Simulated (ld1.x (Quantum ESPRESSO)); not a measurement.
# Run report: Lu, pseudopotential generation (part 1 of 2)

- system: lutetium (Lu, Z = 71), core [Kr] 4d10 5s2, reference valence 4f14 5p6 5d1 6s1.5 6p0.5, valence charge 23.
- method: TM potential, revPBE, scalar-relativistic, made with ld1.x (Quantum ESPRESSO) 7.5

Output:
```
     Program LD1 v.7.5
     --------------------------- All-electron run ----------------------------

     Lu
     scalar relativistic calculation

     atomic number is 71.00
     dft =REVPBE   lsd =0 sic =0 latt =0  beta=0.20 tr2=1.0E-14
     Exchange-correlation= REVPBE
                           (   1   4   4   4   0   0   0)
     mesh =1271 r(mesh) = 100.71756 a.u. xmin = -7.00 dx = 0.01250
     1 Ry =  13.60569312 eV, c = 137.03599908

     n l     nl                  e(Ry)          e(Ha)          e(eV)
     1 0     1S 1( 2.00)     -4648.7126     -2324.3563    -63248.9567
     2 0     2S 1( 2.00)      -791.3652      -395.6826    -10767.0722
     2 1     2P 1( 6.00)      -696.0924      -348.0462     -9470.8196
     3 0     3S 1( 2.00)      -179.3872       -89.6936     -2440.6874
     3 1     3P 1( 6.00)      -150.8035       -75.4017     -2051.7858
     4 0     4S 1( 2.00)       -35.7585       -17.8792      -486.5191
     4 1     4P 1( 6.00)       -26.3824       -13.1912      -358.9506
     3 2     3D 1(10.00)      -116.5282       -58.2641     -1585.4464
     5 0     5S 1( 2.00)        -4.5428        -2.2714       -61.8082
     5 1     5P 1( 6.00)        -2.3816        -1.1908       -32.4027
     4 2     4D 1(10.00)       -14.1607        -7.0803      -192.6655
     4 3     4F 1(14.00)        -0.7607        -0.3803       -10.3493
     5 2     5D 1( 1.00)        -0.1659        -0.0830        -2.2575
     6 0     6S 1( 1.50)        -0.3708        -0.1854        -5.0455
     6 1     6P 1( 0.50)        -0.1218        -0.0609        -1.6565

     final scf error:  9.6E-15 reached in  32 iterations

     Etot =  -29127.242183 Ry,  -14563.621092 Ha, -396296.318666 eV

     Ekin =   31831.899024 Ry,   15915.949512 Ha,  433095.049645 eV
     Encl =  -71777.978698 Ry,  -35888.989349 Ha, -976589.151160 eV
     Eh   =   11419.754117 Ry,    5709.877059 Ha,  155373.670060 eV
     Exc  =    -600.916626 Ry,    -300.458313 Ha,   -8175.887211 eV

     normalization and overlap integrals

     s(1S/1S) =  1.000000  <r> =   0.0193  <r2> =    0.0005  r(max) =   0.0121
     s(2S/2S) =  1.000000  <r> =   0.0818  <r2> =    0.0079  r(max) =   0.0689
     s(2P/2P) =  1.000000  <r> =   0.0729  <r2> =    0.0065  r(max) =   0.0564
     s(3S/3S) =  1.000000  <r> =   0.2126  <r2> =    0.0517  r(max) =   0.1969
     s(3P/3P) =  1.000000  <r> =   0.2123  <r2> =    0.0522  r(max) =   0.1920
     s(4S/4S) =  1.000000  <r> =   0.4779  <r2> =    0.2579  r(max) =   0.4437
     s(4P/4P) =  1.000000  <r> =   0.5078  <r2> =    0.2935  r(max) =   0.4664
     s(3D/3D) =  1.000000  <r> =   0.1925  <r2> =    0.0434  r(max) =   0.1572
     s(5S/5S) =  1.000000  <r> =   1.1711  <r2> =    1.5448  r(max) =   1.0380
     s(5P/5P) =  1.000000  <r> =   1.3927  <r2> =    2.2104  r(max) =   1.1910
     s(4D/4D) =  1.000000  <r> =   0.5475  <r2> =    0.3480  r(max) =   0.4782
     s(4F/4F) =  1.000000  <r> =   0.7242  <r2> =    0.6993  r(max) =   0.4664
     s(5D/5D) =  1.000000  <r> =   2.8298  <r2> =   10.2178  r(max) =   1.8218
     s(6S/6S) =  1.000000  <r> =   3.6158  <r2> =   14.9012  r(max) =   3.0414
     s(6P/6P) =  1.000000  <r> =   5.2867  <r2> =   32.5721  r(max) =   4.2094

     ------------------------ End of All-electron run ------------------------

     --------------------- Generating NC pseudopotential ---------------------

      Generating local pot.: lloc=0, matching radius rcloc =   3.0500

      Wfc   5P  rcut= 1.437  Using Troullier-Martins method

      Wfc   5D  rcut= 2.618  Using Troullier-Martins method

      Wfc   4F  rcut= 1.038  Using Troullier-Martins method

     ------------------- End of pseudopotential generation -------------------

     --------------------------- All-electron run ----------------------------

     Lu
     scalar relativistic calculation

     atomic number is 71.00
     dft =REVPBE   lsd =0 sic =0 latt =0  beta=0.20 tr2=1.0E-14
     Exchange-correlation= REVPBE
                           (   1   4   4   4   0   0   0)
     mesh =1271 r(mesh) = 100.71756 a.u. xmin = -7.00 dx = 0.01250
     1 Ry =  13.60569312 eV, c = 137.03599908

     n l     nl                  e(Ry)          e(Ha)          e(eV)
     1 0     1S 1( 2.00)     -4648.7126     -2324.3563    -63248.9567
     2 0     2S 1( 2.00)      -791.3652      -395.6826    -10767.0722
     2 1     2P 1( 6.00)      -696.0924      -348.0462     -9470.8196
     3 0     3S 1( 2.00)      -179.3872       -89.6936     -2440.6874
     3 1     3P 1( 6.00)      -150.8035       -75.4017     -2051.7858
     4 0     4S 1( 2.00)       -35.7585       -17.8792      -486.5191
     4 1     4P 1( 6.00)       -26.3824       -13.1912      -358.9506
     3 2     3D 1(10.00)      -116.5282       -58.2641     -1585.4464
     5 0     5S 1( 2.00)        -4.5428        -2.2714       -61.8082
     5 1     5P 1( 6.00)        -2.3816        -1.1908       -32.4027
     4 2     4D 1(10.00)       -14.1607        -7.0803      -192.6655
     4 3     4F 1(14.00)        -0.7607        -0.3803       -10.3493
     5 2     5D 1( 1.00)        -0.1659        -0.0830        -2.2575
     6 0     6S 1( 1.50)        -0.3708        -0.1854        -5.0455
     6 1     6P 1( 0.50)        -0.1218        -0.0609        -1.6565

     final scf error:  9.6E-15 reached in  32 iterations

     Etot =  -29127.242183 Ry,  -14563.621092 Ha, -396296.318666 eV

     Ekin =   31831.899024 Ry,   15915.949512 Ha,  433095.049645 eV
     Encl =  -71777.978698 Ry,  -35888.989349 Ha, -976589.151160 eV
     Eh   =   11419.754117 Ry,    5709.877059 Ha,  155373.670060 eV
     Exc  =    -600.916626 Ry,    -300.458313 Ha,   -8175.887211 eV

     normalization and overlap integrals

     s(1S/1S) =  1.000000  <r> =   0.0193  <r2> =    0.0005  r(max) =   0.0121
     s(2S/2S) =  1.000000  <r> =   0.0818  <r2> =    0.0079  r(max) =   0.0689
     s(2P/2P) =  1.000000  <r> =   0.0729  <r2> =    0.0065  r(max) =   0.0564
     s(3S/3S) =  1.000000  <r> =   0.2126  <r2> =    0.0517  r(max) =   0.1969
     s(3P/3P) =  1.000000  <r> =   0.2123  <r2> =    0.0522  r(max) =   0.1920
     s(4S/4S) =  1.000000  <r> =   0.4779  <r2> =    0.2579  r(max) =   0.4437
     s(4P/4P) =  1.000000  <r> =   0.5078  <r2> =    0.2935  r(max) =   0.4664
     s(3D/3D) =  1.000000  <r> =   0.1925  <r2> =    0.0434  r(max) =   0.1572
     s(5S/5S) =  1.000000  <r> =   1.1711  <r2> =    1.5448  r(max) =   1.0380
     s(5P/5P) =  1.000000  <r> =   1.3927  <r2> =    2.2104  r(max) =   1.1910
     s(4D/4D) =  1.000000  <r> =   0.5475  <r2> =    0.3480  r(max) =   0.4782
     s(4F/4F) =  1.000000  <r> =   0.7242  <r2> =    0.6993  r(max) =   0.4664
     s(5D/5D) =  1.000000  <r> =   2.8298  <r2> =   10.2178  r(max) =   1.8218
     s(6S/6S) =  1.000000  <r> =   3.6158  <r2> =   14.9012  r(max) =   3.0414
     s(6P/6P) =  1.000000  <r> =   5.2867  <r2> =   32.5721  r(max) =   4.2094

     ------------------------ End of All-electron run ------------------------

     Computing logarithmic derivative in   3.29890

       Warning: n=4, l=3 expected 0 nodes, found 1
       Setting wfc to zero for this iteration
       (This warning will only be printed once per wavefunction)

       Warning: n=2, l=1 expected 0 nodes, found 1
       Setting wfc to zero for this iteration
       (This warning will only be printed once per wavefunction)

     Computing logarithmic derivative in   3.29890
     Computing the partial wave expansion
       no projector for channel:   0
     R is outside the sphere for l=    1 j= 0.00
     R is outside the sphere for l=    2 j= 0.00
     R is outside the sphere for l=    3 j= 0.00

     ---------------------- Testing the pseudopotential ----------------------

     Lu
     scalar relativistic calculation

     atomic number is 71.00   valence charge is 23.00
     dft =REVPBE   lsd =0 sic =0 latt =0  beta=0.20 tr2=1.0E-14
     mesh =1271 r(mesh) = 100.71756 xmin = -7.00 dx = 0.01250

     n l     nl             e AE (Ry)        e PS (Ry)    De AE-PS (Ry)
     4 3     4F   1(14.00)       -0.76066       -0.76064       -0.00002
     2 1     5P   1( 6.00)       -2.38155       -2.38158        0.00003
     3 2     5D   1( 1.00)       -0.16592       -0.16592       -0.00000
     1 0     6S   1( 1.50)       -0.37084       -0.37084        0.00000
     3 1     6P   1( 0.50)       -0.12175       -0.09945       -0.02230  !

     eps = 7.0E-15  iter = 73

     Etot =  -29127.242183 Ry,  -14563.621092 Ha, -396296.318666 eV
     Etotps =  -450.223064 Ry,    -225.111532 Ha,   -6125.596851 eV

     Ekin =     629.892143 Ry,     314.946071 Ha,    8570.119198 eV
     Encl =    -788.384413 Ry,    -394.192207 Ha,  -10726.516388 eV
     Ehrt =     437.333325 Ry,     218.666663 Ha,    5950.223016 eV
     Ecxc =     -42.743399 Ry,     -21.371699 Ha,    -581.553568 eV
     Epseu=    -686.320721 Ry,    -343.160360 Ha,   -9337.869109 eV

     ---------------------- End of pseudopotential test ----------------------
```

Output of the test run (extracts):
```
     ---------------------- Testing the pseudopotential ----------------------

     Lu
     scalar relativistic calculation

     atomic number is 71.00   valence charge is 23.00
     dft =REVPBE   lsd =0 sic =0 latt =0  beta=0.20 tr2=1.0E-14
     mesh =1271 r(mesh) = 100.71756 xmin = -7.00 dx = 0.01250

     n l     nl             e AE (Ry)        e PS (Ry)    De AE-PS (Ry)
     4 3     4F   1(14.00)       -0.76066       -0.76064       -0.00002
     2 1     5P   1( 6.00)       -2.38155       -2.38158        0.00003
     3 2     5D   1( 1.00)       -0.16592       -0.16592       -0.00000
     1 0     6S   1( 1.50)       -0.37084       -0.37084        0.00000
     3 1     6P   1( 0.50)       -0.12175       -0.09945       -0.02230  !

     eps = 8.4E-14  iter =201

     Etot =  -29127.242183 Ry,  -14563.621092 Ha, -396296.318666 eV
     Etotps =  -450.223064 Ry,    -225.111532 Ha,   -6125.596851 eV

     Ekin =     629.892143 Ry,     314.946071 Ha,    8570.119197 eV
     Encl =    -788.384413 Ry,    -394.192207 Ha,  -10726.516388 eV
     Ehrt =     437.333325 Ry,     218.666663 Ha,    5950.223016 eV
     Ecxc =     -42.743399 Ry,     -21.371699 Ha,    -581.553568 eV
     Epseu=    -686.320721 Ry,    -343.160360 Ha,   -9337.869108 eV

     ---------------------- End of pseudopotential test ----------------------

     ---------------------- Testing the pseudopotential ----------------------

     Lu
     scalar relativistic calculation

     atomic number is 71.00   valence charge is 23.00
     dft =REVPBE   lsd =0 sic =0 latt =0  beta=0.20 tr2=1.0E-14
     mesh =1271 r(mesh) = 100.71756 xmin = -7.00 dx = 0.01250

     n l     nl             e AE (Ry)        e PS (Ry)    De AE-PS (Ry)
     4 3     4F   1(14.00)       -0.70660       -0.69701       -0.00959  !
     2 1     5P   1( 6.00)       -2.32708       -2.31497       -0.01211  !
     3 2     5D   1( 1.00)       -0.12532       -0.11488       -0.01044  !
     1 0     6S   1( 2.00)       -0.33918       -0.33043       -0.00875  !
     3 1     6P   1( 0.00)       -0.09816       -0.07245       -0.02572  !

     eps = 6.7E-13  iter =201

     Etot =  -29127.364721 Ry,  -14563.682361 Ha, -396297.985878 eV
     Etotps =  -450.355459 Ry,    -225.177730 Ha,   -6127.398172 eV
     dEtot_ae =      -0.122538 Ry
     dEtot_ps =      -0.132395 Ry,   Delta E=       0.009857 Ry

     Ekin =     629.727919 Ry,     314.863959 Ha,    8567.884813 eV
     Encl =    -789.919548 Ry,    -394.959774 Ha,  -10747.402964 eV
     Ehrt =     438.771368 Ry,     219.385684 Ha,    5969.788585 eV
     Ecxc =     -42.795590 Ry,     -21.397795 Ha,    -582.263666 eV
     Epseu=    -686.139608 Ry,    -343.069804 Ha,   -9335.404940 eV

     ---------------------- End of pseudopotential test ----------------------

     ---------------------- Testing the pseudopotential ----------------------

     Lu
     scalar relativistic calculation

     atomic number is 71.00   valence charge is 23.00
     dft =REVPBE   lsd =0 sic =0 latt =0  beta=0.20 tr2=1.0E-14
     mesh =1271 r(mesh) = 100.71756 xmin = -7.00 dx = 0.01250

     n l     nl             e AE (Ry)        e PS (Ry)    De AE-PS (Ry)
     4 3     4F   1(14.00)       -1.19640       -1.17423       -0.02217  !
     2 1     5P   1( 6.00)       -2.81794       -2.79854       -0.01940  !
     3 2     5D   1( 1.00)       -0.57159       -0.55682       -0.01478  !
     1 0     6S   1( 1.00)       -0.74186       -0.73095       -0.01091  !
     3 1     6P   1( 0.00)       -0.43767       -0.39111       -0.04657  !

     eps = 6.4E-12  iter =201

     Etot =  -29126.829022 Ry,  -14563.414511 Ha, -396290.697320 eV
     Etotps =  -449.829472 Ry,    -224.914736 Ha,   -6120.241748 eV
     dEtot_ae =       0.413161 Ry
     dEtot_ps =       0.393593 Ry,   Delta E=       0.019569 Ry

     Ekin =     629.910860 Ry,     314.955430 Ha,    8570.373856 eV
     Encl =    -778.765216 Ry,    -389.382608 Ha,  -10595.640538 eV
     Ehrt =     428.059474 Ry,     214.029737 Ha,    5824.045843 eV
     Ecxc =     -42.513918 Ry,     -21.256959 Ha,    -578.431318 eV
     Epseu=    -686.520672 Ry,    -343.260336 Ha,   -9340.589592 eV

     ---------------------- End of pseudopotential test ----------------------

     ---------------------- Testing the pseudopotential ----------------------

     Lu
     scalar relativistic calculation

     atomic number is 71.00   valence charge is 23.00
     dft =REVPBE   lsd =0 sic =0 latt =0  beta=0.20 tr2=1.0E-14
     mesh =1271 r(mesh) = 100.71756 xmin = -7.00 dx = 0.01250

     n l     nl             e AE (Ry)        e PS (Ry)    De AE-PS (Ry)
     4 3     4F   1(14.00)       -1.78109       -1.74551       -0.03558  !
     2 1     5P   1( 6.00)       -3.40120       -3.37611       -0.02509  !
     3 2     5D   1( 1.00)       -1.09826       -1.07948       -0.01878  !
     1 0     6S   1( 0.00)       -1.20029       -1.18726       -0.01303  !
     3 1     6P   1( 0.00)       -0.83542       -0.76368       -0.07174  !

     eps = 1.2E-15  iter =  9

     Etot =  -29125.864377 Ry,  -14562.932189 Ha, -396277.572660 eV
     Etotps =  -448.876412 Ry,    -224.438206 Ha,   -6107.274715 eV
     dEtot_ae =       1.377806 Ry
     dEtot_ps =       1.346652 Ry,   Delta E=       0.031154 Ry

     Ekin =     630.229754 Ry,     315.114877 Ha,    8574.712631 eV
     Encl =    -765.474498 Ry,    -382.737249 Ha,  -10414.811107 eV
     Ehrt =     415.761194 Ry,     207.880597 Ha,    5656.719212 eV
     Ecxc =     -42.213759 Ry,     -21.106880 Ha,    -574.347453 eV
     Epseu=    -687.179103 Ry,    -343.589552 Ha,   -9349.547998 eV

     ---------------------- End of pseudopotential test ----------------------

     ---------------------- Testing the pseudopotential ----------------------

     Lu
     scalar relativistic calculation

     atomic number is 71.00   valence charge is 23.00
     dft =REVPBE   lsd =0 sic =0 latt =0  beta=0.20 tr2=1.0E-14
     mesh =1271 r(mesh) = 100.71756 xmin = -7.00 dx = 0.01250

     n l     nl             e AE (Ry)        e PS (Ry)    De AE-PS (Ry)
     4 3     4F   1(14.00)       -1.35501       -1.35034       -0.00467
     2 1     5P   1( 6.00)       -2.96838       -2.95691       -0.01147  !
     3 2     5D   1( 0.00)       -0.66927       -0.65471       -0.01456  !
     1 0     6S   1( 2.00)       -0.80633       -0.79327       -0.01306  !
     3 1     6P   1( 0.00)       -0.47958       -0.42365       -0.05593  !

     eps = 7.3E-15  iter =104

     Etot =  -29126.983114 Ry,  -14563.491557 Ha, -396292.793841 eV
     Etotps =  -449.986536 Ry,    -224.993268 Ha,   -6122.378712 eV
     dEtot_ae =       0.259070 Ry
     dEtot_ps =       0.236529 Ry,   Delta E=       0.022541 Ry

     Ekin =     629.313881 Ry,     314.656941 Ha,    8562.251543 eV
     Encl =    -775.532227 Ry,    -387.766114 Ha,  -10551.653491 eV
     Ehrt =     424.435465 Ry,     212.217733 Ha,    5774.738692 eV
     Ecxc =     -42.305892 Ry,     -21.152946 Ha,    -575.600980 eV
     Epseu=    -685.897763 Ry,    -342.948881 Ha,   -9332.114477 eV

     ---------------------- End of pseudopotential test ----------------------

     ---------------------- Testing the pseudopotential ----------------------

     Lu
     scalar relativistic calculation

     atomic number is 71.00   valence charge is 23.00
     dft =REVPBE   lsd =0 sic =0 latt =0  beta=0.20 tr2=1.0E-14
     mesh =1271 r(mesh) = 100.71756 xmin = -7.00 dx = 0.01250

     n l     nl             e AE (Ry)        e PS (Ry)    De AE-PS (Ry)
     4 3     4F   1(14.00)       -1.06622       -1.02968       -0.03654  !
     2 1     5P   1( 6.00)       -2.69257       -2.66708       -0.02549  !
     3 2     5D   1( 2.00)       -0.49201       -0.47780       -0.01421  !
     1 0     6S   1( 0.00)       -0.68781       -0.67917       -0.00864  !
     3 1     6P   1( 0.00)       -0.40352       -0.36471       -0.03881  !

     eps = 2.6E-15  iter = 14

     Etot =  -29126.645692 Ry,  -14563.322846 Ha, -396288.202982 eV
     Etotps =  -449.641081 Ry,    -224.820540 Ha,   -6117.678559 eV
     dEtot_ae =       0.596492 Ry
     dEtot_ps =       0.581984 Ry,   Delta E=       0.014508 Ry

     Ekin =     630.402937 Ry,     315.201469 Ha,    8577.068909 eV
     Encl =    -781.444777 Ry,    -390.722388 Ha,  -10632.097825 eV
     Ehrt =     431.074975 Ry,     215.537488 Ha,    5865.073828 eV
     Ecxc =     -42.697389 Ry,     -21.348695 Ha,    -580.927578 eV
     Epseu=    -686.976827 Ry,    -343.488414 Ha,   -9346.795893 eV

     ---------------------- End of pseudopotential test ----------------------

     ---------------------- Testing the pseudopotential ----------------------

     Lu
     scalar relativistic calculation

     atomic number is 71.00   valence charge is 23.00
     dft =REVPBE   lsd =0 sic =0 latt =0  beta=0.20 tr2=1.0E-14
     mesh =1271 r(mesh) = 100.71756 xmin = -7.00 dx = 0.01250

     n l     nl             e AE (Ry)        e PS (Ry)    De AE-PS (Ry)
     4 3     4F   1(14.00)       -0.93516       -0.96839        0.03323  !
     2 1     5P   1( 6.00)       -2.54951       -2.57628        0.02677  !
     3 2     5D   1( 0.00)       -0.26900       -0.28463        0.01563  !
     1 0     6S   1( 2.00)       -0.43666       -0.44581        0.00915  !
     3 1     6P   1( 1.00)       -0.15881       -0.13505       -0.02376  !

     eps = 9.9E-15  iter = 51

     Etot =  -29127.298100 Ry,  -14563.649050 Ha, -396297.079452 eV
     Etotps =  -450.262577 Ry,    -225.131289 Ha,   -6126.134453 eV
     dEtot_ae =      -0.055917 Ry
     dEtot_ps =      -0.039513 Ry,   Delta E=      -0.016404 Ry

     Ekin =     629.558191 Ry,     314.779095 Ha,    8565.575547 eV
     Encl =    -784.283554 Ry,    -392.141777 Ha,  -10670.721359 eV
     Ehrt =     432.972641 Ry,     216.486320 Ha,    5890.892878 eV
     Ecxc =     -42.537188 Ry,     -21.268594 Ha,    -578.747924 eV
     Epseu=    -685.972667 Ry,    -342.986333 Ha,   -9333.133596 eV

     ---------------------- End of pseudopotential test ----------------------

     ---------------------- Testing the pseudopotential ----------------------

     Lu
     scalar relativistic calculation

     atomic number is 71.00   valence charge is 23.00
     dft =REVPBE   lsd =0 sic =0 latt =0  beta=0.20 tr2=1.0E-14
     mesh =1271 r(mesh) = 100.71756 xmin = -7.00 dx = 0.01250

     n l     nl             e AE (Ry)        e PS (Ry)    De AE-PS (Ry)
     4 3     4F   1(14.00)       -0.93788       -0.92209       -0.01579  !
     2 1     5P   1( 6.00)       -2.55905       -2.54308       -0.01597  !
     3 2     5D   1( 1.00)       -0.33720       -0.32445       -0.01275  !
     1 0     6S   1( 1.50)       -0.53364       -0.52368       -0.00995  !
     3 1     6P   1( 0.00)       -0.26043       -0.22429       -0.03614  !

     eps = 1.4E-13  iter =201

     Etot =  -29127.147282 Ry,  -14563.573641 Ha, -396295.027471 eV
     Etotps =  -450.142635 Ry,    -225.071317 Ha,   -6124.502549 eV
     dEtot_ae =       0.094901 Ry
     dEtot_ps =       0.080430 Ry,   Delta E=       0.014471 Ry

     Ekin =     629.807882 Ry,     314.903941 Ha,    8568.972771 eV
     Encl =    -784.651323 Ry,    -392.325661 Ha,  -10675.725103 eV
     Ehrt =     433.660844 Ry,     216.830422 Ha,    5900.256365 eV
     Ecxc =     -42.659678 Ry,     -21.329839 Ha,    -580.414490 eV
     Epseu=    -686.300360 Ry,    -343.150180 Ha,   -9337.592092 eV

     ---------------------- End of pseudopotential test ----------------------
```

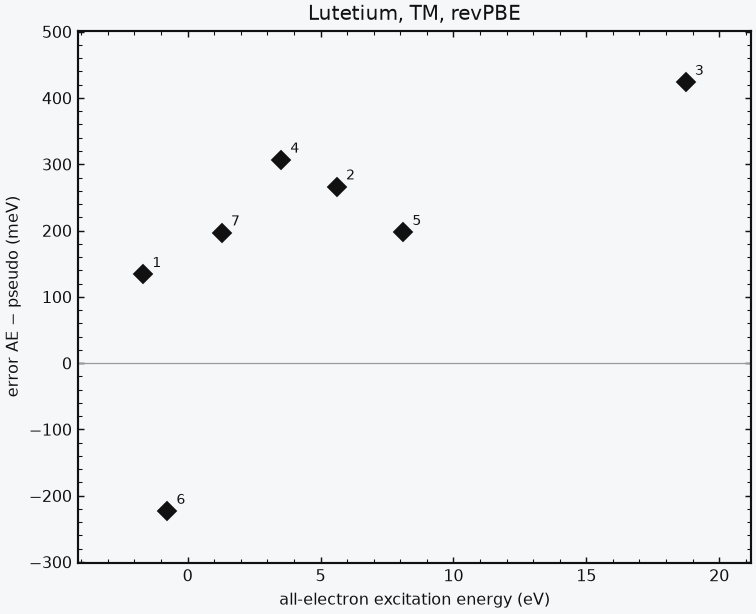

Fig. 1: Errors, all-electron minus pseudo, of the energies of valence configurations relative to the unpolarised reference 4f14 5p6 5d1 6s1.5 6p0.5. Points: 1 = 4f14 5p6 5d1 6s2 6p0; 2 = 4f14 5p6 5d1 6s1 6p0; 3 = 4f14 5p6 5d1 6s0 6p0; 4 = 4f14 5p6 5d0 6s2 6p0; 5 = 4f14 5p6 5d2 6s0 6p0; 6 = 4f14 5p6 5d0 6s2 6p1; 7 = 4f14 5p6 5d1 6s1.5 6p0.

- Worst configuration: 4f14 5p6 5d1 6s0 6p0 (charge +2): the error is +424 meV on an all-electron energy of +18.75 eV relative to the reference, or 2.3 %. Note that the pseudo-atom misses its own reference levels by up to 0.30 eV.
- Errors in meV: 4f14 5p6 5d1 6s2 6p0: +134; 4f14 5p6 5d1 6s1 6p0: +266; 4f14 5p6 5d1 6s0 6p0: +424; 4f14 5p6 5d0 6s2 6p0: +307; 4f14 5p6 5d2 6s0 6p0: +197; 4f14 5p6 5d0 6s2 6p1: -223; 4f14 5p6 5d1 6s1.5 6p0: +197.
- Configurations within 10 meV and within 50 meV: 0 and 0 of 7.

(Continued in part 2.) Outcome of the run: generated; the pseudo-atom misses its reference levels by up to 0.30 eV (6p, which has no pseudo-wave of its own); ld1.x warns of wrong node counts.

Timing: the run behind this needed 3.3 s (wall time) on one thread (processor not recorded).
